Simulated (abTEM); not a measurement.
# Rocking curve of the 001 reflection of BaTiO₃

BaTiO₃, tetragonal, space group P4mm (No. 99), a = 3.999 Å and c = 4.208 Å. A beam of 200 keV electrons is tilted in steps through the Bragg condition of 001 (1.0 on the axis, a tilt of 2.98 mrad), in a multislice simulation (abTEM) with the atoms at rest. It is also turned 55 mrad off the zone axis [100], so that at the Bragg condition 65 % or more of the intensity stays in the row of reflections through the direct beam and 001.

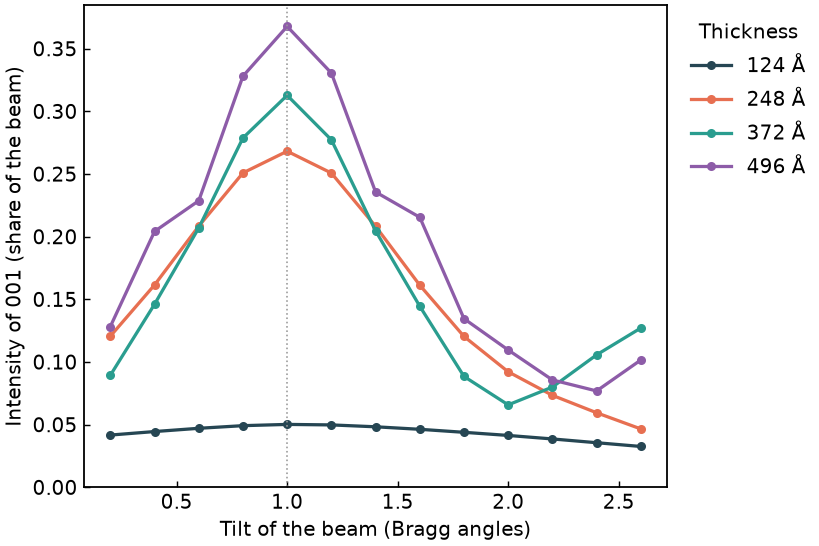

Behind 124 Å the curve is a single broad hump of 5.0 %. Behind 496 Å the highest value shown is 37 %, at the Bragg condition.

The run (abTEM, rocking curves, BaTiO3) took 17 s on 1 thread of Arm Neoverse V1, shared host.
